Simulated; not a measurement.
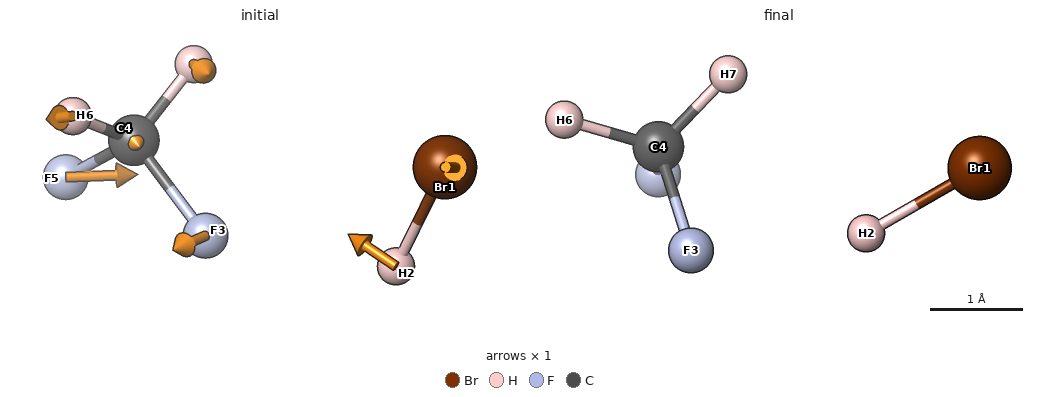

The structure of CH₃BrF₂ (coarse preliminary run) before (left) and after (right) a relaxation, at one scale. The orange arrows give the displacements, at their true length.

Style: ball-and-stick. Shown at a tilt.

Computed with RKS PBE-D4/def2-SVP.

Input
```yaml
crystal:
  periodic: [false, false, false]
  atoms:
    - {symbol: Br, position_ang: [0.379500, 0.486900, -3.006300]}
    - {symbol: H, position_ang: [-0.387600, -0.515900, -2.396100]}
    - {symbol: F, position_ang: [-0.370800, -0.681900, 0.035900]}
    - {symbol: C, position_ang: [0.054100, 0.060400, 1.082500]}
    - {symbol: F, position_ang: [-0.628900, -0.332200, 2.170000]}
    - {symbol: H, position_ang: [1.124000, -0.133300, 1.237700]}
    - {symbol: H, position_ang: [-0.170300, 1.115900, 0.876200]}
basis:
  gaussian: {orbitals: def2-SVP}
hamiltonian: {xc: pbe, dispersion: d4}
relax: {f_tol: 0.03, max_steps: 250}
```

Run as
```bash
dft run in.yaml --threads 4 --pin off --events-out ev --progress --plain --max-ram 9574MiB
```

> Describe what moved and what it gained.

The largest move after the best rigid fit is that of F5, 0.81 Å. By element the largest moves are F 0.81 Å, H 0.71 Å, Br 0.71 Å, C 0.19 Å. Near-neighbour distances that change, for instance: Br1–H2 1.402 → 1.443 Å, F3–C4 1.352 → 1.379 Å, C4–H6 1.098 → 1.114 Å, C4–F5 1.343 → 1.353 Å. Over 15 geometry steps the energy falls by 0.134 eV. Largest force component: 0.73 eV/Å at the start, 0.025 eV/Å at the end. Cost: 17 s on 4 threads of AMD EPYC 7R43 64-Core, with other jobs on the host.

Limits of the set-up: the start holds two separate molecules, 2.4 Å apart at their closest, whose relative position is a soft coordinate.
